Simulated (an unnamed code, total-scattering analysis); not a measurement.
**Reading the total scattering of a disordered sample**

The sample: BeF2 (Be 33.3, F 66.7 atom %) at 1100 K, fixed volume (mean pressure 1.0 GPa), ρ₀ = 0.0749 Å⁻³. The data come from ab initio molecular dynamics with the unnamed code (PBE, plane waves, PAW set soft_1, Nose-Hoover chain, no spin, fixed volume). The average runs over 1.12 ps of 72 atoms, so shells between rare elements are rough. Mean temperature 1152 K, largest m.s.d. 0.46 Å², energy drift -4 meV an atom (last third less first, no steady trend); the first quarter of the run is discarded. Preparation: a classical melt of SiO2 with the elements renamed and the cell rescaled, then 0.5 ps at 1430 K with a cheaper basis and a friction of 10 ps⁻¹ (mean temperature of the first stage 1353 K), too short to forget the start in full. So short a stretch relaxes bonds and nearest shells but still remembers its start. It is a melt by its history, in a run too short to show flow.

The totals are in Faber–Ziman form. Below 4 Å⁻¹ the partials are summed on the cell's own reciprocal vectors (from 0.64 Å⁻¹) and folded with a Gaussian of σ = 0.14 Å⁻¹; above it they are transforms of g(r) out to 6.7 Å, tapered over the last 40 %. The fold lowers sharp peaks, and with so few vectors their positions are good to about 0.1 Å⁻¹. X-rays take neutral-atom form factors, neutrons coherent lengths (Be 7.79, F 5.654 fm). G(r) = 4πrρ₀[g(r) − 1] carries the resolution of a Lorch-windowed transform up to 20 Å⁻¹. The patterns are simulated, not measured. The cell is small: beyond half the box only the part of each shell inside it is counted, and low-Q values rest on few vectors.

```
Q (Å⁻¹)  X-ray  neutron
    0.6   0.10     0.21
    0.9   0.24     0.40
    1.2   0.39     0.67
    1.5   0.81     1.32
    1.8   0.64     1.22
    2.1   0.42     0.86
    2.4   0.45     0.64
    2.7   1.16     0.60
    3.0   1.61     0.70
    3.3   1.13     0.74
    3.6   0.87     0.77
    3.9   0.72     0.79
    4.2   0.74     0.93
    4.5   0.85     1.13
    4.8   1.06     1.33
    5.1   1.33     1.45
    5.4   1.44     1.38
    5.7   1.27     1.14
    6.0   0.98     0.90
    6.3   0.80     0.80
    6.6   0.75     0.80
    6.9   0.77     0.80
    7.2   0.83     0.81
    7.5   0.95     0.88
    7.8   1.07     0.99
    8.1   1.13     1.09
    8.4   1.11     1.12
    8.7   1.06     1.12
    9.0   1.02     1.10
    9.3   1.01     1.08
    9.6   1.02     1.05
    9.9   1.02     1.01
   10.2   1.00     0.97
   10.5   0.98     0.94
   10.8   0.97     0.93
   11.1   0.96     0.93
   11.4   0.95     0.94
   11.7   0.96     0.96
   12.0   0.98     0.99
```

G(r):

X-ray, r (Å) and value: 1.0 -0.91, 1.1 -1.15, 1.2 -1.34, 1.3 -1.10, 1.4 -0.13, 1.5 1.00, 1.6 1.24, 1.7 0.36, 1.8 -0.90, 1.9 -1.69, 2.0 -1.86, 2.1 -1.69, 2.2 -1.10, 2.3 0.01, 2.4 1.43, 2.5 2.52, 2.6 2.67, 2.7 1.97, 2.8 0.88, 2.9 -0.09, 3.0 -0.73, 3.1 -1.09, 3.2 -1.22, 3.3 -1.18, 3.4 -1.04, 3.5 -0.88, 3.6 -0.74, 3.7 -0.56, 3.8 -0.31, 3.9 -0.07, 4.0 0.06, 4.1 0.08, 4.2 0.06, 4.3 0.06, 4.4 0.17, 4.5 0.40, 4.6 0.71, 4.7 1.00, 4.8 1.16, 4.9 1.15, 5.0 0.97, 5.1 0.67, 5.2 0.32, 5.3 -0.04, 5.4 -0.34, 5.5 -0.53, 5.6 -0.58, 5.7 -0.56, 5.8 -0.51, 5.9 -0.45, 6.0 -0.34

neutron, r (Å) and value: 1.0 -0.92, 1.1 -1.02, 1.2 -1.11, 1.3 -0.64, 1.4 0.99, 1.5 2.93, 1.6 3.40, 1.7 2.02, 1.8 0.04, 1.9 -1.22, 2.0 -1.67, 2.1 -1.81, 2.2 -1.67, 2.3 -1.17, 2.4 -0.45, 2.5 0.15, 2.6 0.36, 2.7 0.26, 2.8 0.04, 2.9 -0.14, 3.0 -0.31, 3.1 -0.52, 3.2 -0.73, 3.3 -0.83, 3.4 -0.74, 3.5 -0.55, 3.6 -0.31, 3.7 -0.03, 3.8 0.30, 3.9 0.59, 4.0 0.70, 4.1 0.63, 4.2 0.44, 4.3 0.24, 4.4 0.11, 4.5 0.12, 4.6 0.26, 4.7 0.44, 4.8 0.55, 4.9 0.56, 5.0 0.48, 5.1 0.34, 5.2 0.17, 5.3 -0.02, 5.4 -0.15, 5.5 -0.20, 5.6 -0.16, 5.7 -0.10, 5.8 -0.05, 5.9 -0.01, 6.0 0.02

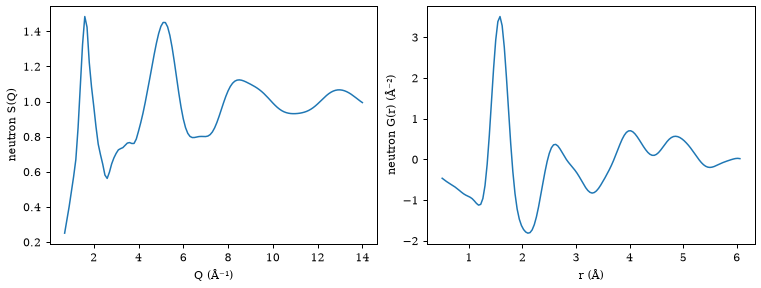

**Question.** Which pairs make the maxima of G(r) below 4.5 Å, and what can the data say of the number of neighbours?

Each pair enters with the weight ci cj fi fj (2 − δij)/⟨f⟩², taking f = Z for X-rays at Q = 0: F–F 0.67 / 0.35; Be–F 0.30 / 0.48; Be–Be 0.03 / 0.17 (X-ray / neutron).

| radiation | maximum (Å) | G (Å⁻²) | pairs that make it (share of the curvature of G, each pair at the same resolution) |
| --- | --- | --- | --- |
| X-ray | 1.57 | 1.32 | Be–F 100 % |
| X-ray | 2.57 | 2.75 | F–F 100 % |
| neutron | 1.57 | 3.51 | Be–F 100 % |
| neutron | 2.61 | 0.37 | F–F 100 % |
| neutron | 4.00 | 0.70 | Be–F 100 % |

The first neutron peak is mostly one pair, so its area estimates the neighbours: ∫ r [G + 4πρ₀r] dr from 1.10 to 2.10 Å is 2.93, and times c(F)/weight = 0.667/0.483 gives 4.0 F around each Be; the count from the coordinates is 4.00.

From the coordinates:

```csv
pair,first peak (Å),g there,first minimum (Å),g there,neighbours
Be–F,1.55,9.5,2.24,0.01,"4.0 F per Be, 2.0 Be per F"
F–F,2.55,3.3,3.16,0.51,6.9
Be–Be,2.97,3.3,3.56,0.11,4.0
```

Bonded neighbours (only these pairs count: cutoffs Be–F 2.24 Å): Be: 3 0.8 %, 4 99 %; F: 2 99 %. F–Be–F peak at 106° and Be–F–Be peak at 130°. These counts come from 15 frames.

Unlike atoms are nearest: the pair functions peak at 1.55 Å (Be–F) and 2.55 Å (F–F). The ratio of these peaks, 1.64 (±0.04), compares with 1.73 for a triangle, 1.63 for a tetrahedron and 1.41 for an octahedron, and Be has 4.0 anions. The weights that differ most between the probes (X-ray, neutron): F–F 0.67 and 0.35, Be–F 0.30 and 0.48 and Be–Be 0.03 and 0.17.

Measured cost of this study's runs, whether or not they are used above (unnamed code, PBE, BeF2, 72 atoms, k-mesh 1×1×1), all on 4 threads of Intel Xeon 6975P-C (Granite Rapids), shared host:

| run | cutoff | wall time |
| --- | --- | --- |
| dynamics stopped short of 355 steps | 320 eV | 16 min |
| dynamics of 985 steps | 420 eV | 57 min |

[Logs are printed without paths, hosts, clocks, repeated set-up lines and the standing remarks that a program may print on its own settings, such as how far it seeks lower states.]
